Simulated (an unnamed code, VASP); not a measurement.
# GaAs (GaAs(110)): VASP beside the unnamed code, part 3 of 3

One calculation is typed for both programs; each brings its own data sets and cutoff. How far apart do they land?  The structure shown is the end of the VASP relaxation below.

VASP 6.6.1 and the unnamed code.

So far: The starting structure; VASP: relaxation, PBE; the unnamed code: single point, PBE; Comparison; What moves the difference; the unnamed code: band structure, PBE.

### 7. VASP: band structure, PBE

Level of this step: PBE; plane waves and PAW (Ga, As) (VASP).

The same cell, functional, mesh and smearing now go to VASP, with its own data sets and cutoff.

Input file INCAR:

```
SYSTEM = GaAs
PREC = Normal
ENCUT = 320
EDIFF = 1E-06
NELM = 120
ISMEAR = 0
SIGMA = 0.03
LREAL = Auto
ALGO = Fast
GGA = PE
NBANDS = 54
LORBIT = 11
LWAVE = .FALSE.
LCHARG = .TRUE.
KPAR = 2
IDIPOL = 3
LDIPOL = .TRUE.
DIPOL = 0.5 0.5 0.5
LVHAR = .TRUE.
LVACPOTAV = .TRUE.
NEDOS = 1500
```

Input file POSCAR:

```
GaAs
1.0
    3.9512495857      0.0000000000      0.0000000000
    0.0000000000      5.5879107524      0.0000000000
    0.0000000000      0.0000000000     32.6084240140
Ga As
9 9
Direct
    0.0000000000      0.0582866496      0.2588650710
    0.5000000000      0.4785562781      0.3050321714
    0.0000000000      0.9856493879      0.3738308765
    0.5000000000      0.4840792809      0.4355688760
    0.0000000000      0.9872217928      0.5000000000
    0.5000000000      0.4840792809      0.5644311240
    0.0000000000      0.9856493879      0.6261691235
    0.5000000000      0.4785562781      0.6949678286
    0.0000000000      0.0582866496      0.7411349290
    0.0000000000      0.7391601777      0.3102432276
    0.5000000000      0.2759863515      0.2362512473
    0.0000000000      0.7419263943      0.4368694906
    0.5000000000      0.2452949114      0.3711763477
    0.0000000000      0.7419263943      0.5631305094
    0.5000000000      0.2448993444      0.5000000000
    0.0000000000      0.7391601777      0.6897567724
    0.5000000000      0.2452949114      0.6288236523
    0.5000000000      0.2759863515      0.7637487527
```

Input file KPOINTS:

```
Automatic mesh
0
Gamma
6 5 1
0 0 0
```

Input file KPOINTS_OPT:

```
Line mode
14
Line-mode
Reciprocal
  0.00000000   0.00000000   0.00000000 GAMMA
  0.50000000   0.00000000   0.00000000 X

  0.50000000   0.00000000   0.00000000 X
  0.50000000   0.50000000   0.00000000 S

  0.50000000   0.50000000   0.00000000 S
  0.00000000   0.50000000   0.00000000 Y

  0.00000000   0.50000000   0.00000000 Y
  0.00000000   0.00000000   0.00000000 GAMMA

  0.00000000   0.00000000   0.00000000 GAMMA
  0.50000000   0.50000000   0.00000000 S
```

The projector-augmented-wave data sets are Ga and As (PBE family, release 64).

Launch:

```sh
$ mpirun -np 4 vasp_std
```

Numbers of over 12 decimals in the logs are rounded to 6 here.

Log:

```text
[banner, memory and clock lines left out]
running    4 mpi-ranks, on    1 nodes
[...]
LDA part: xc-table for (Slater+PW92), standard interpolation
 POSCAR, INCAR and KPOINTS ok, starting setup
[...]
entering main loop
       N       E                     dE             d eps       ncg     rms          rms(c)
DAV:   1     0.303890459179E+03    0.30389E+03   -0.18626E+04  1296   0.690E+02
DAV:   2    -0.381858335378E+02   -0.34208E+03   -0.32905E+03  1696   0.152E+02
DAV:   3    -0.732331666487E+02   -0.35047E+02   -0.34555E+02  1584   0.504E+01
DAV:   4    -0.745408793354E+02   -0.13077E+01   -0.13037E+01  1728   0.109E+01
[...]
RMM:  21    -0.726583620235E+02   -0.76910E-05   -0.34801E-07   902   0.114E-03    0.223E-04
RMM:  22    -0.726583630542E+02   -0.10308E-05   -0.63051E-08   613   0.758E-04    0.125E-04
RMM:  23    -0.726583633789E+02   -0.32461E-06   -0.26395E-08   529   0.672E-04
|                                                                             |
[...]
|     workfunction values.                                                    |
|                                                                             |

   1 F= -.72658363E+02 E0= -.72658363E+02  d E =-.103965E-11
 Start KPOINTS_OPT (optional k-point list driver)
k-point batch [1-12\70]
       N       E                     dE             ncg
DAV:   1    -0.435787951009E+03   -0.73777E+04     1304
DAV:   2    -0.440972652423E+04   -0.39739E+04     1712
DAV:   3    -0.482620439789E+04   -0.41648E+03     1584
DAV:   4    -0.484062930500E+04   -0.14425E+02     1704
[...]
DAV:   8    -0.484104496552E+04   -0.33891E-04     1648
DAV:   9    -0.484104496659E+04   -0.10743E-05     1226
DAV:  10    -0.484104496673E+04   -0.13461E-06     1088
[...]
k-point batch [61-70\70]
       N       E                     dE             ncg
DAV:   1    -0.232739724481E+03   -0.12767E+05     1080
DAV:   2    -0.351746358025E+04   -0.32847E+04     1462
DAV:   3    -0.382971742158E+04   -0.31225E+03     1312
DAV:   4    -0.383992186012E+04   -0.10204E+02     1432
[...]
DAV:   8    -0.384023505197E+04   -0.31879E-04     1472
DAV:   9    -0.384023505338E+04   -0.14070E-05     1120
DAV:  10    -0.384023505353E+04   -0.15475E-06      944
```

OUTCAR, selected parts (step 7):

```text
  Total       10.1170253      6.3109099     -0.3416503      0.0000000      0.0000000      0.0000000
  in kB       22.5138457     14.0439355     -0.7602888      0.0000000      0.0000000      0.0000000
  external PRESSURE =      11.9324975 kB  Pullay stress =       0.0000000 kB

 POSITION                                       TOTAL-FORCE (eV/Angst)
 -----------------------------------------------------------------------------------
      0.00000      0.32570      8.44118         0.000000      0.000608      0.002575
      1.97562      2.67413      9.94662        -0.000000      0.008046      0.021482
      0.00000      5.50772     12.19004         0.000000      0.003856     -0.013186
      1.97562      2.70499     14.20321         0.000000      0.006647      0.015124
      0.00000      5.51651     16.30421         0.000000      0.001859      0.000000
      1.97562      2.70499     18.40521         0.000000      0.006647     -0.015124
      0.00000      5.50772     20.41839        -0.000000      0.003856      0.013186
      1.97562      2.67413     22.66181         0.000000      0.008046     -0.021482
      0.00000      0.32570     24.16724         0.000000      0.000608     -0.002575
      0.00000      4.13036     10.11654         0.000000     -0.007873     -0.009016
      1.97562      1.54219      7.70378         0.000000      0.008674      0.009556
      0.00000      4.14582     14.24563         0.000000     -0.005494     -0.017164
      1.97562      1.37069     12.10348        -0.000000     -0.001233      0.003777
      0.00000      4.14582     18.36280         0.000000     -0.005494      0.017164
[...]
-----------------------------------------------------------------------------------
    total drift:                                0.000000     -0.037416      0.000008

  FREE ENERGIE OF THE ION-ELECTRON SYSTEM (eV)
  ---------------------------------------------------
  free  energy   TOTEN  =       -72.6583633789 eV

  energy  without entropy=      -72.6583633789  energy(sigma->0) =      -72.65836338

[... 2 parts as in an earlier step ...]

[... 1 further part left out ...]
[key lines of the parts left out:]
E-fermi :  -0.2440
```

### 8. Comparison

The two programs side by side:

```
                     quantity  unnamed  VASP  difference
gap over the path points (eV)   0.558  0.583      -0.025
```

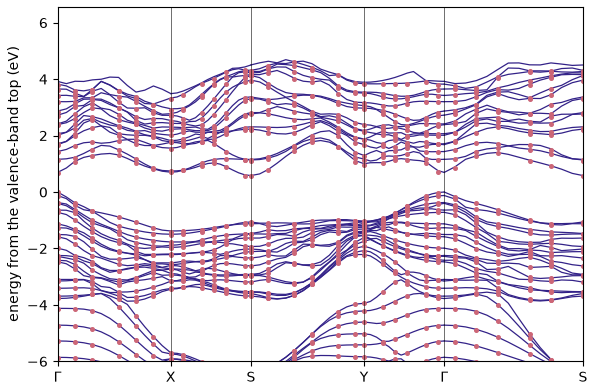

Bands from VASP (lines) and levels from the unnamed code (dots). Dots without a line are higher empty bands that the VASP plot leaves out.

Levels at points of the path, from each program's valence-band top (eV; 4 filled, then empty):

```
k (reciprocal lattice)                                 unnamed                                    VASP
     0.000 0.000 0.000   -0.40 -0.37 -0.12 0.00 0.66 1.15 1.41   -0.40 -0.37 -0.12 0.00 0.70 1.16 1.44
     0.077 0.000 0.000  -0.67 -0.62 -0.47 -0.38 1.07 1.22 1.63  -0.67 -0.62 -0.47 -0.39 1.09 1.23 1.65
     0.154 0.000 0.000  -1.09 -1.00 -0.68 -0.68 1.28 1.50 1.76  -1.09 -1.00 -0.68 -0.68 1.29 1.52 1.77
     0.269 0.000 0.000  -1.48 -1.39 -1.22 -0.89 1.30 1.48 1.80  -1.49 -1.39 -1.21 -0.88 1.31 1.50 1.82
     0.346 0.000 0.000  -1.79 -1.61 -1.37 -1.07 1.04 1.16 1.70  -1.79 -1.60 -1.36 -1.07 1.05 1.17 1.71
     0.423 0.000 0.000  -1.92 -1.72 -1.48 -1.28 0.82 0.84 1.63  -1.91 -1.71 -1.46 -1.27 0.82 0.84 1.65
     0.500 0.000 0.000  -1.89 -1.77 -1.52 -1.40 0.70 0.74 1.54  -1.89 -1.77 -1.50 -1.38 0.70 0.74 1.55
     0.500 0.077 0.000  -1.85 -1.77 -1.50 -1.39 0.77 0.77 1.63  -1.84 -1.77 -1.48 -1.37 0.77 0.77 1.64
     0.500 0.192 0.000  -1.77 -1.70 -1.40 -1.34 0.94 1.02 1.78  -1.77 -1.69 -1.38 -1.32 0.95 1.03 1.80
     0.500 0.269 0.000  -1.76 -1.59 -1.32 -1.27 1.02 1.14 1.69  -1.75 -1.59 -1.30 -1.26 1.03 1.16 1.72
```

At this near-relaxed geometry the largest component of a force difference is 84 meV/Å. Among the levels compared (up to four filled and three empty ones at each point), filled levels agree within 22 meV and empty ones within 33 meV.

### 9. What came out

* r.m.s. force difference (single point, PBE): 21 meV/Å
* r.m.s. force difference (band structure, PBE): 21 meV/Å

**Reading.** The r.m.s. force difference is 21 meV/Å (single point, PBE), beyond the 12 meV/Å picked in this series as the mark of a large difference. For single point, PBE: no further run halves the r.m.s. force difference; only the unnamed code's side was varied. No further run finished for the band structure, PBE pair; the unlike valence counts (252 against 72 electrons) are a candidate cause, untested here. 3 further runs on this material are not shown. Differences of this kind measure data sets and numerical settings, not the functional's error against experiment.

[Lines on the potential files, build, host, timing and source positions are cut from VASP's logs without a mark.]

[Logs are printed without paths, hosts, clocks, repeated set-up lines and the standing remarks that a program may print on its own settings, such as how far it seeks lower states.]

[Hosts, paths, dates, database ids (printed as entryN), source tags and the programs' standing remarks are cut or masked in the printed files.]
